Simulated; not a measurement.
# Mg on W(110): change of the work function

How does Mg on the longbridge site change the work function of W(110) as the layer fills?

Method: plane-wave DFT, LDA, built-in PAW, in the first sound run; inputs show where later runs differ.

### Step 1. The structure

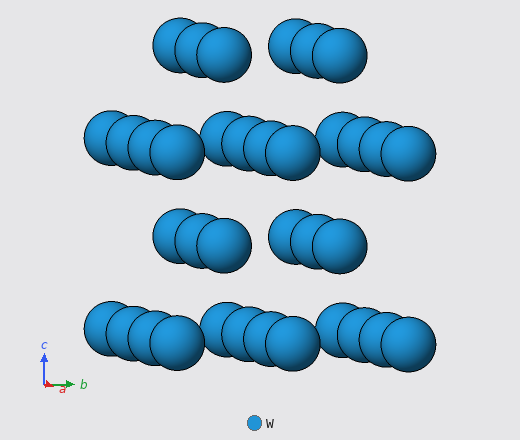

The cell as given, from the side, with the c axis up (tungsten blue). 3×2×1 cells are drawn. Some periodic images of atoms are drawn too.

The cell holds 4 atoms: 4 W. Its edges and angles: a = 2.737 Å, b = 2.737 Å, c = 24.703 Å, α = 90.0°, β = 90.0°, γ = 70.5°. Vacuum lies along c.

### Step 2. The clean slab

The bare slab comes first, as the zero from which every change is counted. The two lowest layers are held at bulk places and the upper ones relax. The dipole correction removes the false field that a one-sided slab makes across the periodic vacuum, so each face gets a flat vacuum level of its own.

input.yaml

```yaml
crystal:
  lattice:
    - [2.2344574285, -1.58, 0.0]
    - [2.2344574285, 1.58, 0.0]
    - [0.0, 0.0, 24.7033722856]
  atoms:
    - { symbol: W, position: [0.0, 0.0, 0.3643227287] }
    - { symbol: W, position: [0.5, 0.5, 0.4547742429] }
    - { symbol: W, position: [0.0, 0.0, 0.5452257571] }
    - { symbol: W, position: [0.5, 0.5, 0.6356772713] }
kpoints:
  mp_grid: { grid: [12, 12, 1] }
hamiltonian:
  xc: lda
scf:
  occupations: { method: fermi_dirac, width: 0.1 }
  convergence: { dr2_threshold: 1.0e-08 }
efield:
  axis: 3
  dipole_correction: true
  ramp_position: 0.97
  ramp_width: 0.06
relax:
  f_tol: 0.02
  max_steps: 60
  constraints: [{ sites: [0, 1] }]
output:
  write_potential: true
  write_density: true
  volumetric_format: npy
```

Started as:

```
$ dft run input.yaml --threads 4 --pin off --max-ram 6144MiB --backend cpu --events-out ev --progress --plain --runs-dir out
```

Numbers of over 12 decimals in the logs are rounded to 6 here.

Log:

```text
Engine: dft, aarch64-unknown-linux-gnu
Pseudopotentials: kind: paw
Pseudopotential: W, paw, valence charge 14, recommended cutoff 420 eV (normal), W.paw
Functional definition: SPW92
  exchange = slater_x
  correlation = pw_c
Crystal: 4 atoms, lattice volume = 174.428 Å³
Basis set: ecut = 420 eV, 3461 PW (Γ)
Bands: 34, of which v1, the nominal top of the filled ones, is band 28 counted from 1 (27 counted from 0)
Symmetry: 4 space group operations
k-points: 43 of 144
Non-local potential: W, projectors of the file, l = 0: 3, l = 1: 2, l = 2: 2, l = 3: 1
PAW form: soft (Blöchl's): semilocal exchange-correlation on the pseudo side does not see the compensation charge
PAW frozen core: W, regenerated for the run's functional, and the local potential with it (the file was generated under x = pbe(κ = 0.804, μ = 0.219515), c = pbe(β = 0.066725))
PAW one-centre angular grid: W, 590 points (default); XC on 64 Gauss nodes
Initial density: superposition of atomic densities (neutral atoms: chi_scale 0, normalization atom), corrected by the library's trained network
Initial wavefunctions: pseudopotential atomic-orbital guess
Functional: x = slater, c = lda
SCF iter   1: F=—  HF=-40516.193815 eV  |F-HF|=—  |Δ(HF+E_count)|=         —  Δρ=1.05e-2  dr2=2.31e0  ethr=1.77e-3  p=0.000 e·Å  D=4.83e-14 V/Å  ΔV_dip=-0.00 eV  dr2_dipole=6.70e-7  V_vac-E_F(+/−)=5.42/5.42 eV  ⟨swp⟩=8.3  Hψ=15936  notcnv=0  defer=17
efield: sawtooth ramp at fractional position 0.9700 (set: `efield.ramp_position`, or a place that a band, a saddle search or an elastic batch's reference lends), width 0.0600; the density the first Hamiltonian is built on has a dipole p = 0.000 e·Å; the dipole correction subtracts the counter field D = 4.83e-14 V/Å, which shifts the + side's vacuum level by -0.00 eV against the − side's; the planar-averaged density in the ramp window peaks in size at 1.1e-5 e/Å³
automatic band count: the SCF goes on with 40 bands, as 34 were too few: the levels above may hold too much charge
preconditioner: auto → LDOS  [metal: Δε(μ)=0.026 eV  Ē_g=6.046 eV  σ=0.100 eV  W_gap=0.06  n_scr=16 (ndim 8)  ℏωp=13.8 eV  f_vac=0.562  D(μ)=3.16/eV (n_scr^D=14)  β→1.0]
SCF iter   2: F=—  HF=-40516.092822 eV  |F-HF|=—  |Δ(HF+E_count)|=   1.01e-1  Δρ=3.92e-3  dr2=1.64e-1  ethr=1.77e-3  p=-0.000 e·Å  D=-1.52e-5 V/Å  ΔV_dip=0.00 eV  dr2_dipole=5.21e-7  V_vac-E_F(+/−)=5.20/5.20 eV  ⟨swp⟩=2.0  Hψ=2436  notcnv=0  defer=41
SCF iter   3: F=—  HF=-40516.082755 eV  |F-HF|=—  |Δ(HF+E_count)|=   1.01e-2  Δρ=7.49e-4  dr2=4.27e-3  ethr=2.92e-4  p=-0.000 e·Å  D=-6.24e-6 V/Å  ΔV_dip=0.00 eV  dr2_dipole=5.59e-8  V_vac-E_F(+/−)=5.19/5.19 eV  ⟨swp⟩=1.9  Hψ=2019  notcnv=0  defer=43
SCF iter   4: F=—  HF=-40516.082378 eV  |F-HF|=—  |Δ(HF+E_count)|=   3.77e-4  Δρ=2.53e-4  dr2=3.55e-4  ethr=7.62e-6  p=-0.000 e·Å  D=-2.08e-6 V/Å  ΔV_dip=0.00 eV  dr2_dipole=1.81e-9  V_vac-E_F(+/−)=5.18/5.18 eV  ⟨swp⟩=2.1  Hψ=2190  notcnv=0  defer=43
SCF iter   5: F=—  HF=-40516.082335 eV  |F-HF|=—  |Δ(HF+E_count)|=   4.23e-5  Δρ=9.12e-5  dr2=2.29e-5  ethr=6.33e-7  p=-0.000 e·Å  D=-1.21e-6 V/Å  ΔV_dip=0.00 eV  dr2_dipole=9.36e-11  V_vac-E_F(+/−)=5.17/5.17 eV  ⟨swp⟩=3.0  Hψ=2768  notcnv=0  defer=43
SCF iter   6: F=—  HF=-40516.082330 eV  |F-HF|=—  |Δ(HF+E_count)|=   5.01e-6  Δρ=2.04e-5  dr2=1.77e-6  ethr=4.09e-8  p=-0.000 e·Å  D=-5.15e-7 V/Å  ΔV_dip=0.00 eV  dr2_dipole=3.08e-13  V_vac-E_F(+/−)=5.17/5.17 eV  ⟨swp⟩=2.7  Hψ=2529  notcnv=0  defer=43
SCF iter   7: F=—  HF=-40516.082398 eV  |F-HF|=—  |Δ(HF+E_count)|=   6.79e-5  Δρ=5.86e-6  dr2=9.66e-8  ethr=3.17e-9  p=-0.000 e·Å  D=-1.50e-7 V/Å  ΔV_dip=0.00 eV  dr2_dipole=4.37e-12  V_vac-E_F(+/−)=5.17/5.17 eV  ⟨swp⟩=2.4  Hψ=2484  notcnv=0  defer=41
SCF iter   8: F=—  HF=-40516.082398 eV  |F-HF|=—  |Δ(HF+E_count)|=   8.35e-8  Δρ=1.83e-6  dr2=1.16e-8  ethr=1.79e-11  p=-0.000 e·Å  D=-6.75e-8 V/Å  ΔV_dip=0.00 eV  dr2_dipole=4.17e-14  V_vac-E_F(+/−)=5.17/5.17 eV  ⟨swp⟩=12.1  Hψ=12403  notcnv=0
SCF iter   9: F=-40516.082398 eV  HF=-40516.082398 eV  |F-HF|=6.11e-10  |Δ(HF+E_count)|=  8.37e-10  Δρ=5.42e-7  dr2=6.02e-10  ethr=1.79e-11  p=-0.000 e·Å  D=-1.34e-8 V/Å  ΔV_dip=0.00 eV  dr2_dipole=5.27e-14  V_vac-E_F(+/−)=5.17/5.17 eV  ⟨swp⟩=10.7  Hψ=10722  notcnv=0
SCF 1 converged in 9 iterations: F = -40516.082398 eV  dr2 = 6.02e-10
  greatest PAW one-centre occupation: 1.000 electrons in one spin orbital (limit 2), on the W atom at site 0 (counted from 0), in its partial waves of l = 0
relax step   1: F+E_penalty+E_count = -40516.08239838 eV  Δ(F+E_penalty+E_count) = +0.000e0 eV  max|allowed force component| = 1.001e0 eV/Å  Δτ_max = 0.0000 Å  (9 SCF iters, accepted)
Bands: 40, of which v1, the nominal top of the filled ones, is band 28 counted from 1 (27 counted from 0)
Initial density: handed on by an earlier stage of this run
Initial wavefunctions: those handed on with the density
iter 1 solved again at ethr=1.33e-3 eV; its pass at ethr=3.10e-3 eV (dr2=7.46e-1 eV) is discarded
SCF iter   1: F=—  HF=-40516.188570 eV  |F-HF|=—  |Δ(HF+E_count)|=         —  Δρ=1.12e-2  dr2=7.74e-1  ethr=1.33e-3  p=0.000 e·Å  D=5.20e-7 V/Å  ΔV_dip=-0.00 eV  dr2_dipole=1.81e-2  V_vac-E_F(+/−)=5.18/5.18 eV  ⟨swp⟩=1.8  Hψ=7367  notcnv=0  defer=33
efield: sawtooth ramp at fractional position 0.9700 (set: `efield.ramp_position`, or a place that a band, a saddle search or an elastic batch's reference lends), width 0.0600; the density the first Hamiltonian is built on has a dipole p = 0.000 e·Å; the dipole correction subtracts the counter field D = 5.20e-7 V/Å, which shifts the + side's vacuum level by -0.00 eV against the − side's; the planar-averaged density in the ramp window peaks in size at 2.8e-6 e/Å³
preconditioner: auto → LDOS  [metal: Δε(μ)=0.006 eV  Ē_g=6.222 eV  σ=0.100 eV  W_gap=0.01  n_scr=16 (ndim 8)  ℏωp=13.8 eV  f_vac=0.570  D(μ)=3.08/eV (n_scr^D=14)  β→1.0]
SCF iter   2: F=—  HF=-40516.154127 eV  |F-HF|=—  |Δ(HF+E_count)|=   3.44e-2  Δρ=7.31e-3  dr2=4.38e-1  ethr=1.33e-3  p=0.014 e·Å  D=1.45e-2 V/Å  ΔV_dip=-0.36 eV  dr2_dipole=9.59e-3  V_vac-E_F(+/−)=4.84/5.20 eV  ⟨swp⟩=3.4  Hψ=3353  notcnv=0  defer=33
SCF iter   3: F=—  HF=-40516.092124 eV  |F-HF|=—  |Δ(HF+E_count)|=   6.20e-2  Δρ=1.78e-3  dr2=1.80e-2  ethr=7.82e-4  p=0.009 e·Å  D=9.38e-3 V/Å  ΔV_dip=-0.23 eV  dr2_dipole=6.01e-4  V_vac-E_F(+/−)=4.97/5.21 eV  ⟨swp⟩=2.3  Hψ=2996  notcnv=0  defer=50
[...]
SCF iter   7: F=—  HF=-40516.144009 eV  |F-HF|=—  |Δ(HF+E_count)|=   1.78e-7  Δρ=7.44e-6  dr2=4.39e-7  ethr=5.38e-9  p=0.006 e·Å  D=6.36e-3 V/Å  ΔV_dip=-0.16 eV  dr2_dipole=3.97e-9  V_vac-E_F(+/−)=5.03/5.19 eV  ⟨swp⟩=2.2  Hψ=2199  notcnv=0  defer=49
SCF iter   8: F=—  HF=-40516.144009 eV  |F-HF|=—  |Δ(HF+E_count)|=   1.05e-9  Δρ=2.23e-6  dr2=2.30e-8  ethr=7.84e-10  p=0.006 e·Å  D=6.31e-3 V/Å  ΔV_dip=-0.16 eV  dr2_dipole=4.26e-11  V_vac-E_F(+/−)=5.03/5.19 eV  ⟨swp⟩=2.3  Hψ=2354  notcnv=0  defer=49
SCF iter   9: F=-40516.144009 eV  HF=-40516.144009 eV  |F-HF|=1.77e-9  |Δ(HF+E_count)|=  2.40e-10  Δρ=7.89e-7  dr2=2.84e-9  ethr=1.79e-11  p=0.006 e·Å  D=6.30e-3 V/Å  ΔV_dip=-0.16 eV  dr2_dipole=5.87e-12  V_vac-E_F(+/−)=5.03/5.19 eV  ⟨swp⟩=11.6  Hψ=11517  notcnv=0
SCF 3 converged in 9 iterations: F = -40516.144009 eV  dr2 = 2.84e-9
relax step   3: F+E_penalty+E_count = -40516.14400851 eV  Δ(F+E_penalty+E_count) = -5.579e-2 eV  max|allowed force component| = 1.803e-1 eV/Å  Δτ_max = 0.0655 Å  (9 SCF iters, accepted)
[...]
relax step   4: F+E_penalty+E_count = -40516.14251844 eV  Δ(F+E_penalty+E_count) = +1.490e-3 eV  max|allowed force component| = 1.622e-1 eV/Å  Δτ_max = 0.0725 Å  (8 SCF iters, rejected (line search))
SCF iter   1: F=—  HF=-40516.151676 eV  |F-HF|=—  |Δ(HF+E_count)|=         —  Δρ=2.95e-3  dr2=1.00e-1  ethr=1.54e-3  p=0.005 e·Å  D=5.26e-3 V/Å  ΔV_dip=-0.13 eV  dr2_dipole=2.57e-2  V_vac-E_F(+/−)=5.05/5.18 eV  ⟨swp⟩=3.4  Hψ=3348  notcnv=0  defer=50
efield: sawtooth ramp at fractional position 0.9700 (set: `efield.ramp_position`, or a place that a band, a saddle search or an elastic batch's reference lends), width 0.0600; the density the first Hamiltonian is built on has a dipole p = 0.005 e·Å; the dipole correction subtracts the counter field D = 5.26e-3 V/Å, which shifts the + side's vacuum level by -0.13 eV against the − side's; the planar-averaged density in the ramp window peaks in size at 3.5e-6 e/Å³
preconditioner: auto → LDOS  [metal: Δε(μ)=0.031 eV  Ē_g=6.144 eV  σ=0.100 eV  W_gap=0.08  n_scr=16 (ndim 8)  ℏωp=13.8 eV  f_vac=0.567  D(μ)=3.07/eV (n_scr^D=14)  β→1.0]
SCF iter   2: F=—  HF=-40516.148058 eV  |F-HF|=—  |Δ(HF+E_count)|=   3.62e-3  Δρ=8.92e-4  dr2=7.11e-3  ethr=1.79e-4  p=0.007 e·Å  D=7.15e-3 V/Å  ΔV_dip=-0.18 eV  dr2_dipole=2.02e-4  V_vac-E_F(+/−)=5.02/5.20 eV  ⟨swp⟩=1.9  Hψ=2266  notcnv=0  defer=50
SCF iter   3: F=—  HF=-40516.147229 eV  |F-HF|=—  |Δ(HF+E_count)|=   8.29e-4  Δρ=3.72e-4  dr2=1.29e-3  ethr=1.27e-5  p=0.006 e·Å  D=6.04e-3 V/Å  ΔV_dip=-0.15 eV  dr2_dipole=6.79e-6  V_vac-E_F(+/−)=5.04/5.18 eV  ⟨swp⟩=2.1  Hψ=2335  notcnv=0  defer=50
SCF iter   4: F=—  HF=-40516.147074 eV  |F-HF|=—  |Δ(HF+E_count)|=   1.56e-4  Δρ=7.19e-5  dr2=2.19e-5  ethr=2.31e-6  p=0.006 e·Å  D=6.05e-3 V/Å  ΔV_dip=-0.15 eV  dr2_dipole=2.85e-6  V_vac-E_F(+/−)=5.04/5.19 eV  ⟨swp⟩=2.2  Hψ=2355  notcnv=0  defer=50
SCF iter   5: F=—  HF=-40516.147067 eV  |F-HF|=—  |Δ(HF+E_count)|=   6.77e-6  Δρ=3.53e-5  dr2=5.28e-6  ethr=3.92e-8  p=0.006 e·Å  D=5.85e-3 V/Å  ΔV_dip=-0.14 eV  dr2_dipole=4.97e-7  V_vac-E_F(+/−)=5.04/5.19 eV  ⟨swp⟩=3.0  Hψ=3233  notcnv=0  defer=50
SCF iter   6: F=—  HF=-40516.147137 eV  |F-HF|=—  |Δ(HF+E_count)|=   7.01e-5  Δρ=1.77e-5  dr2=1.55e-6  ethr=9.43e-9  p=0.006 e·Å  D=5.72e-3 V/Å  ΔV_dip=-0.14 eV  dr2_dipole=8.43e-9  V_vac-E_F(+/−)=5.04/5.18 eV  ⟨swp⟩=2.1  Hψ=2098  notcnv=0  defer=50
SCF iter   7: F=—  HF=-40516.147137 eV  |F-HF|=—  |Δ(HF+E_count)|=   4.15e-8  Δρ=4.88e-6  dr2=1.60e-7  ethr=2.76e-9  p=0.005 e·Å  D=5.63e-3 V/Å  ΔV_dip=-0.14 eV  dr2_dipole=6.94e-9  V_vac-E_F(+/−)=5.05/5.18 eV  ⟨swp⟩=2.2  Hψ=2193  notcnv=0  defer=50
SCF iter   8: F=—  HF=-40516.147137 eV  |F-HF|=—  |Δ(HF+E_count)|=   6.61e-9  Δρ=1.52e-6  dr2=1.23e-8  ethr=2.86e-10  p=0.005 e·Å  D=5.60e-3 V/Å  ΔV_dip=-0.14 eV  dr2_dipole=1.50e-11  V_vac-E_F(+/−)=5.05/5.18 eV  ⟨swp⟩=2.7  Hψ=2956  notcnv=0  defer=50
SCF iter   9: F=-40516.147137 eV  HF=-40516.147137 eV  |F-HF|=4.37e-10  |Δ(HF+E_count)|=   1.03e-9  Δρ=3.87e-7  dr2=9.39e-10  ethr=1.79e-11  p=0.005 e·Å  D=5.59e-3 V/Å  ΔV_dip=-0.14 eV  dr2_dipole=3.89e-11  V_vac-E_F(+/−)=5.05/5.18 eV  ⟨swp⟩=11.1  Hψ=11103  notcnv=0
SCF 5 converged in 9 iterations: F = -40516.147137 eV  dr2 = 9.39e-10
relax step   5: F+E_penalty+E_count = -40516.14713718 eV  Δ(F+E_penalty+E_count) = -3.129e-3 eV  max|allowed force component| = 7.041e-3 eV/Å  Δτ_max = 0.0334 Å  (9 SCF iters, accepted)
NSCF: frozen V_eff on 43 k-points
the band table was solved once a step of the walk had ended and its energy, with any forces and stress, was formed, with the checks that follow a solve (9222 applications of the Hamiltonian). They found nothing against the state; the energy, forces and stress were not computed again (output.eigenvalues in the input reference)
WARN: The output density's exchange-correlation potential varies sharply where the density is thin. Do not read a vacuum level from v_tot or v_xc, or from such a field of the output density. On a cell that repeats whose density bears no net charge and no dipole along the vacuum's axis use v_es (v_loc + v_h of the components); under efield.dipole_correction with no amplitude use v_es + v_field, which holds any externa [...]
SCF converged after 9 iterations
Free energy (F): -40516.147137 eV
Harris-Foulkes:  -40516.147137 eV  (|F-HF|=4.37e-10)
Internal energy: -40516.048090 eV  (E = F + TS)
E sigma→0 (E₀):  -40516.097614 eV
Entropy (-TS):   -0.099047 eV (-24.762 meV/atom)
Fermi energy:    4.912045 eV
Dipole field:    D = 0.005583 V/Å  (p = 0.005382 e·Å, saw-weighted, corrected)
Work function:   Φ+ = 5.0463 eV   Φ− = 5.1842 eV
Levels:          The Fermi level and band energies are counted from a zero that moves with the ramp; work functions are not
--- Per-component energies (eV) ---
  E_band       = -1307.765413
  E_kinetic    = 1796.699060
  E_local      = -72723.445603  (includes V_loc(G=0)·N_el)
  E_nonlocal   = 28.414685
  E_hartree    = 35530.954232
  E_xc         = -1056.140369
  E_vxc        = -950.624391  (∫ρ·V_xc dr)
  E_paw        = -33238.756591  (= ΣΔE_a)
  E_vpaw       = -520.738151  (= ΣTr[D̂ρ^β])
  E_aug_tail   = -0.000248  (compensation charges beyond the density's cutoff)
  E_efield     = 0.000015  (sawtooth field / dipole correction)
  E_vefield    = 0.013830  (∫n·V_field dr)
  E_ewald      = 29145.094117
  E_core_change = 1.132612  (= ΣΔE_core)
  E_smearing   = -0.099047  (= −TS)
  E_closure    = -0.000000  (closes the sum)
  Σ components = -40516.147137   (vs F -40516.147137, Δ=0.00e0)
--- Forces (eV/Å), atoms counted from 1 ---
  atom   1  W      0.00000000     0.00000000     0.92403124
  atom   2  W      0.00000000    -0.00000000    -0.93133892
  atom   3  W      0.00000000     0.00000000     0.00704112
  atom   4  W      0.00000000     0.00000000     0.00019908
  max |Σ_I F_I| component: 6.75e-5 eV/Å
--- Band table (eV; the first three rows and the last of 43) ---
  k-point 0: bands = [... 24 lower, 3.4542, 3.5553, 3.7209, 3.9424, 4.5793, 5.6478, 5.7185, 6.5440, ... 8 higher]
  k-point 1: bands = [... 24 lower, 3.2124, 3.5006, 3.8461, 4.1644, 4.3972, 5.2362, 5.8961, 6.3437, ... 8 higher]
  k-point 2: bands = [... 24 lower, 3.0436, 3.2316, 3.6803, 4.2001, 4.6654, 4.8966, 6.1920, 6.2951, ... 8 higher]
  k-point 42: bands = [... 24 lower, 3.4380, 5.4179, 5.6244, 6.0396, 6.0586, 6.7122, 7.0399, 8.6104, ... 8 higher]
--- Relaxed structure (5 steps of the walk, 4 accepted, 0 SCFs on fresh bases) ---
  F+E_penalty+E_count = -40516.14713718 eV   max|allowed force component| = 7.041e-3 eV/Å
  atoms:
    - { symbol: W, position: [0.0, 0.0, 0.3643227287] }
    - { symbol: W, position: [0.5, 0.5, 0.4547742429] }
    - { symbol: W, position: [5.680200915201317e-19, -5.680200915201317e-19, 0.543917] }
    - { symbol: W, position: [0.5, 0.5, 0.629839] }
```

Wall time 26 s (4 threads of Arm Neoverse V2, shared host); peak memory 0.57 GiB.

The steps of the relaxation:

```csv
step,energy less that of the first step (eV),largest force component (eV/Å)
1,0.0000,1.0008
2,-0.0058,1.3923
3,-0.0616,0.1803
4,-0.0601,0.1622
5,-0.0647,0.0070
```

Relaxation step 4 was tried and not accepted.

Forces are held to the 4 operations that the run works with; a distortion that breaks them can't arise in this run.

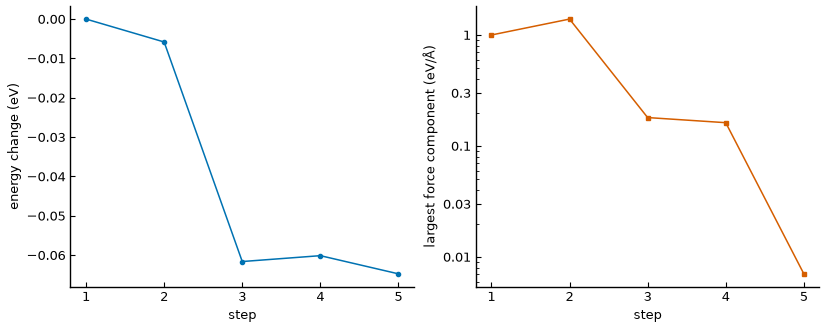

Energy and largest force along the relaxation.

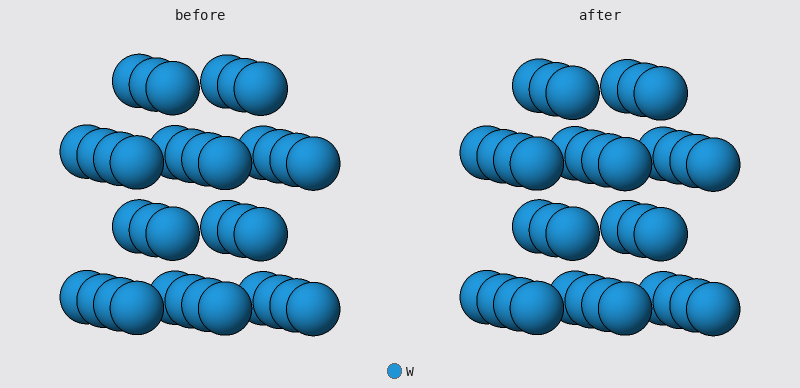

Before and after, at one scale.

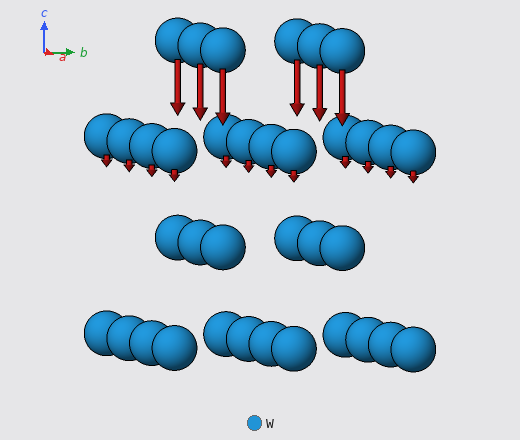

Displacements in the relaxation, exaggerated; the longest in the cell stands for 0.14 Å. 3×2×1 cells are drawn. Some periodic images of atoms are drawn too.

The atoms that moved most (Å):

```
atom     dx     dy      dz  length
  W4  0.000  0.000  -0.144   0.144
  W3  0.000  0.000  -0.032   0.032
```

Numbers from this step:

```yaml
energy_at_zero_smearing: -40516.0976 eV
work_function_upper_face: 5.046 eV
work_function_lower_face: 5.184 eV
dipole_along_the_normal: 0.005382 e·Å
step_between_the_vacuum_levels: -0.1379 eV
```

Running mean over 2.234 Å of the planar mean; the ramp of the sawtooth is left out. The electron's electrostatic potential energy less the Fermi level by z:

```
z (Å)  electron's electrostatic potential energy less the Fermi level (eV)
    4                                                                 5.18
    6                                                                 5.04
    8                                                                -5.51
   10                                                                -12.3
   12                                                                -12.9
   14                                                                -13.3
   16                                                                -10.7
   18                                                                 4.50
   20                                                                 5.04
```

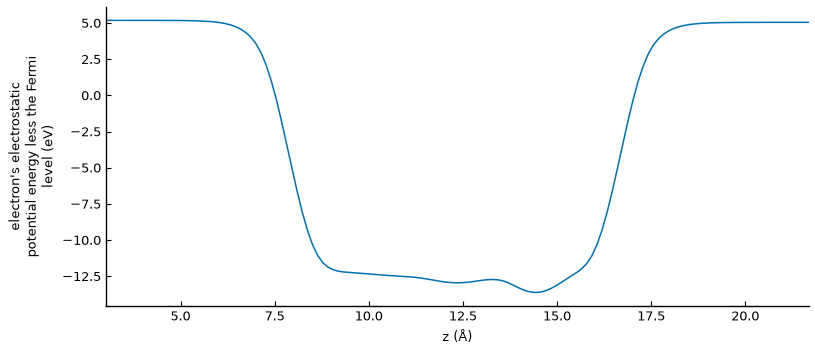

Electron's electrostatic potential energy less the Fermi level against z.

The relaxation took 5 steps and lowered the energy by 0.065 eV; the largest force on the free atoms ends at 0.0070 eV/Å.

The work function of the upper face is 5.05 eV.

(Continued in part 2 of 5.)

[Logs are printed without paths, hosts, clocks, repeated set-up lines and the standing remarks that a program may print on its own settings, such as how far it seeks lower states.]

[Hosts, paths, dates, database ids (printed as entryN), source tags and the programs' standing remarks are cut or masked in the printed files.]

[Maps of the electrostatic potential energy from the program leave out the sawtooth potential of an applied field or a dipole correction, so their vacuum need not be flat; planar profiles and work functions include it.]
